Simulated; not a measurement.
A series of calculations on GeHClF2

### Relaxation

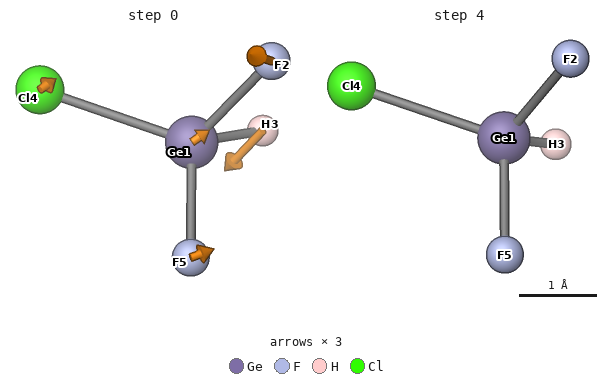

The structure of GeHClF₂ before (left) and after (right) a relaxation, at one scale. The orange arrows give the displacements, 3 times their true length.

The picture is a ball-and-stick view, seen from a free direction.

The run was meant to prepare an end point of a later path (reaction) calculation, from a guessed geometry; whether the relaxed structure still is that end point isn't judged here.

Level of theory: RKS PBE0/def2-SVP. Settings: no spin polarisation; force threshold 0.03 eV/Å; at most 50 steps.

### Summarise the run.

H3 moves most after the best rigid fit: 0.30 Å. Largest moves by element: H 0.30 Å, F 0.28 Å, Cl 0.10 Å, Ge 0.10 Å. Among the contacts that change: Ge1–F2 1.692 → 1.719 Å, Ge1–Cl4 2.114 → 2.120 Å. Among the angles between lasting bonds that change: F2–Ge1–H3 85.3° → 110.5°, H3–Ge1–Cl4 122.3° → 114.0°, H3–Ge1–F5 117.5° → 110.5°. Over 4 geometry steps the energy falls by 41.8 kJ/mol. The largest force component goes from 1.8 to 0.018 eV/Å.

### Relaxation

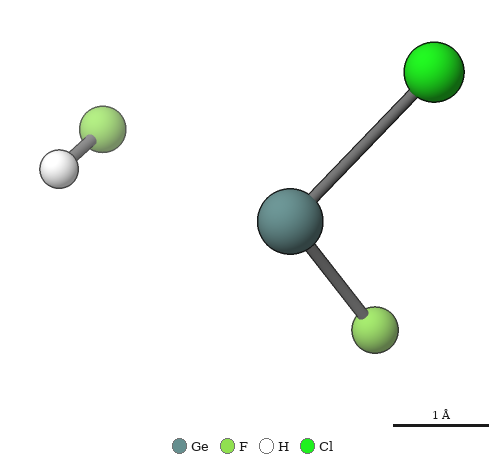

GeHClF₂, before the relaxation. A ball-and-stick model, seen at a tilt.

The run was meant to prepare an end point of a later path (reaction) calculation, from a guessed geometry; whether the relaxed structure still is that end point isn't judged here.

Level of theory: RKS PBE0/def2-SVP.

The input:
```yaml
crystal:
  periodic: [false, false, false]
  atoms:
    - { symbol: Ge, position_ang: [-0.015104, 0.038505, -0.797255] }
    - { symbol: F, position_ang: [1.454539, 0.077972, 1.673059] }
    - { symbol: H, position_ang: [2.060972, -0.124285, 1.007049] }
    - { symbol: Cl, position_ang: [-1.412518, 1.717613, -0.690311] }
    - { symbol: F, position_ang: [-1.14879, -1.269205, -0.527742] }
basis:
  gaussian: { orbitals: def2-SVP }
hamiltonian:
  xc: pbe0
relax:
  f_tol: 0.03
  max_steps: 50
output:
  orbitals: {}
```

Launched with:
```bash
dft run input.yaml --threads 2 --pin off --max-ram 3072MiB --backend cpu --events-out ev --progress --plain --runs-dir out
```

What does the optimiser find from here?

H3 moves most after the best rigid fit: 1.27 Å. By element the largest moves are H 1.27 Å, F 1.04 Å, Ge 0.37 Å, Cl 0.36 Å. Some distances before and after: Ge1–F2 2.875 → 2.368 Å, Ge1–F5 1.752 → 1.816 Å, F2–H3 0.923 → 0.949 Å, Ge1–Cl4 2.187 → 2.192 Å. The energy falls by 38.2 kJ/mol in 22 accepted moves (27 points after the start). The largest force component goes from 0.18 to 0.016 eV/Å. The line search rejected the trial steps at points 1, 5, 11, 14, 19 of the run, counted from 0.

History of the run:

```csv
step,"E − E(0), kJ/mol","largest force component, eV/Å",note
0,0.00,0.1798,
1,6.56,2.7723,rejected
2,-2.18,0.5949,
3,-4.30,0.8301,
4,-6.40,1.2080,
5,-6.24,1.7776,rejected
6,-9.69,0.3838,
7,-10.67,0.2726,
8,-10.91,0.4474,
9,-11.60,0.4883,
10,-11.72,0.4694,
11,-7.58,1.8334,rejected
12,-12.68,0.0847,
13,-13.70,0.3796,
14,-9.36,2.2497,rejected
15,-14.89,0.2878,
16,-16.26,0.4681,
17,-18.77,0.4215,
18,-23.19,0.5160,
19,-22.63,2.2722,rejected
20,-26.75,0.5490,
21,-30.14,0.6313,
22,-33.87,0.8538,
23,-36.48,0.2420,
24,-37.25,0.2314,
25,-38.09,0.1151,
26,-38.12,0.1143,
27,-38.19,0.0159,
```

Final geometry:

```xyz
5

Ge    0.2005    0.1851   -1.0652
F     1.4433    0.2251    0.9495
H     0.8452   -0.4962    1.0989
Cl   -1.2481    1.6784   -0.3756
F    -0.3018   -1.1518    0.0572
```

After the run, drawn alike:

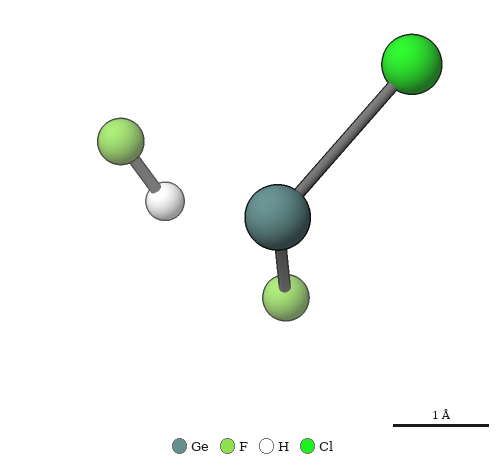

Limits of the set-up: the start holds two separate molecules, 2.8 Å apart at their closest, whose relative position is a soft coordinate and is computed without a dispersion correction.

### Path

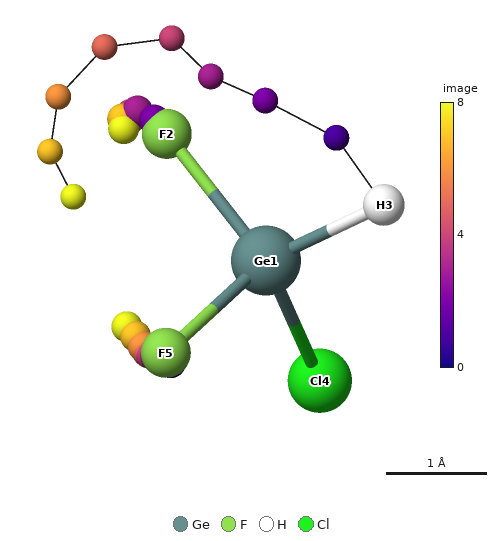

A search for the minimum-energy path of GeHClF2 by the nudged elastic band. Images are numbered from 0 (start) to 8 (end). The start is drawn whole; smaller spheres mark the moving atoms (F, H) in the later images, joined by lines and coloured by the number of the image. A ball-and-stick model, seen from a free direction.

Method: RKS PBE0/def2-SVP. Run with 7 movable images; climbing image; force threshold 0.05 eV/Å; iteration limit 42; starting path through a guess of the saddle point.

**What moves, how far, and at what cost in energy?**

Breaking: Ge1–F2 (1.72 → 1.95 at the top → 2.37 Å), Ge1–H3 (1.52 → 1.62 at the top → 2.36 Å). Forming: F2–H3 (2.66 → 1.34 at the top → 0.95 Å). The highest point, image 2, lies 235.4 kJ/mol above the start and 171.6 kJ/mol above the end; the end is at +63.8 kJ/mol relative to the start. The band is converged. At the top, the vibrational analysis gives one imaginary mode (1334i cm⁻¹), as a transition state must have.

Wall time of the runs: PBE0/def2-SVP relaxation (2 runs, 5 atoms), 21 s to 1.7 min each; PBE0/def2-SVP vibrational analysis, 72 s; PBE0/def2-SVP path search (5 atoms), 6.4 min. They ran on 2 threads of Intel Xeon Platinum 8259CL (Skylake/Cascade Lake). The times give a sense of scale, and aren't a controlled comparison. The hosts were shared, so the times are rough. The program was a development build.
